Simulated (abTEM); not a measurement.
# MnS seen along [001] in a scanning transmission electron microscope

MnS, hexagonal, space group P6₃mc (No. 186); a = 4.014 Å and c = 6.463 Å. Multislice simulation (abTEM) with 100 keV electrons focused to a probe of 21 mrad half-angle, through 26 Å of crystal along [001], averaged over 2 snapshots of vibrating atoms. The potential is that of free atoms plus the change by bonding from a PBE density from GPAW (a 450 eV cutoff and 6 × 6 × 3 k-points). The annular bright-field detector collects from 10 to 21 mrad. Columns that are equal by symmetry are averaged.

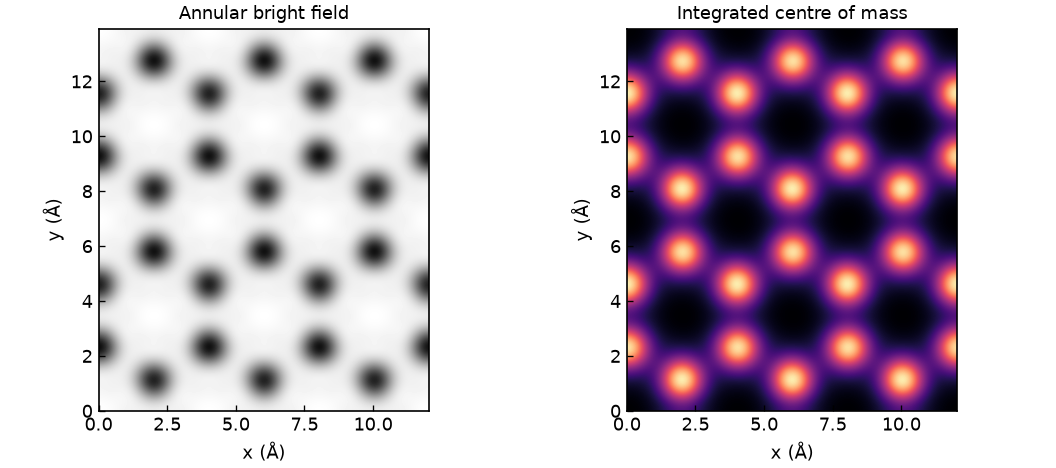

In the annular bright field atoms are dark: the Mn/S column lies about 41 % under the open gap. The integrated centre-of-mass signal is built from the deflection of the beam and is bright on the atoms.

Measured cost: 9.8 s on 1 thread of Arm Neoverse V1, shared host (abTEM, STEM image, MnS).
